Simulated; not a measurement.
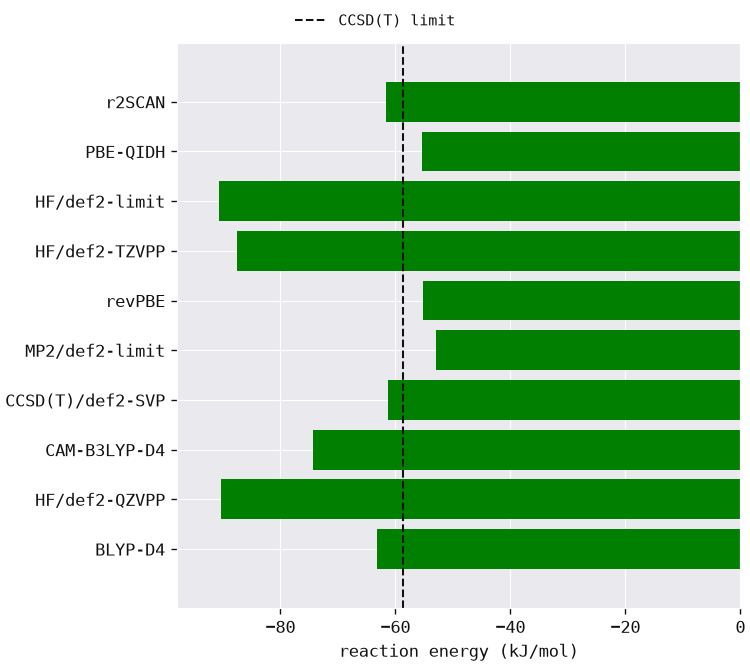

Electronic reaction energy of GaSiH₅S (S[SiH2][GaH2]) + HF (F) → GaSiH₄F (F[SiH2][GaH2]) + H₂S (S) (SMILES in brackets) at several levels (functionals in def2-TZVPP unless a basis is named), isolated molecules at PBE0-D4 triple-zeta geometries, minima by their frequencies, no zero-point or thermal terms. The line is frozen-core CCSD(T) at the basis limit (MP2 extrapolated from triple and quadruple zeta, plus CCSD(T) less MP2 in a smaller set). PBE-QIDH holds a correlation term that converges slowly with the basis, so part of the distance to the limit is basis error. No dispersion term is added to r2SCAN, PBE-QIDH and revPBE. The distance of CCSD(T)/def2-SVP to the limit includes basis error.

What range do the values span, the line included?

Answer. From −90.7 kJ/mol (HF/def2-limit) to −53.0 kJ/mol (MP2/def2-limit).

Give the values.

Answer.
```csv
level,kJ/mol,less CCSD(T) limit
r2SCAN,−61.7,−3.1
PBE-QIDH,−55.5,3.2
HF/def2-limit,−90.7,−32.1
HF/def2-TZVPP,−87.6,−28.9
revPBE,−55.3,3.4
MP2/def2-limit,−53.0,5.7
CCSD(T)/def2-SVP,−61.3,−2.6
CAM-B3LYP-D4,−74.3,−15.7
HF/def2-QZVPP,−90.3,−31.7
BLYP-D4,−63.2,−4.6
CCSD(T) limit,−58.6,0.0
```

Caveats: no scalar relativity up to krypton; outer-core shells are correlated without core-valence functions, which makes the correlated values less sure.
